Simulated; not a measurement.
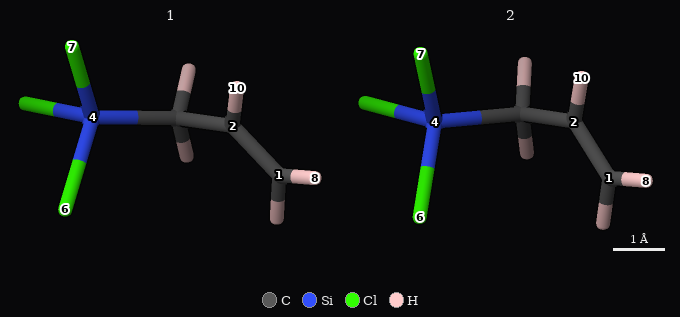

Two geometries of C$_{3}$H$_{5}$Cl$_{3}$Si (coarse preliminary run), drawn at one scale. One is the start of a relaxation, the other its converged end. The picture is a stick view, seen from a free direction.

Theory: RKS PBE-D4/def2-SVP. Set-up: force threshold 0.03 eV/Å; at most 200 steps.

> Which of the two is the end point?

Structure 2 is the relaxed one. The start comes from a force field. The energy falls by 28.1 kJ/mol in 11 accepted moves (12 points after the start). Largest force component: 2.4 eV/Å at the start, 0.019 eV/Å at the end. The line search rejected the trial step at point 2 of the run, counted from 0. The atom that moves furthest after the best rigid fit is an H atom (0.36 Å). Largest moves by element: H 0.36 Å, Cl 0.34 Å, C 0.24 Å, Si 0.10 Å. Some distances before and after: Cl–Si 2.003 → 2.069 Å, C–Si 1.814 → 1.880 Å, C–H 1.068 → 1.111 Å, C–C 1.536 → 1.501 Å. Among the angles between lasting bonds that change: C–C–H 104.6° → 112.2°, Si–C–H 113.8° → 106.2°, C–Si–Cl 116.1° → 110.3°. Cost: 16 s on 8 threads of Arm Neoverse V2 (shared host).
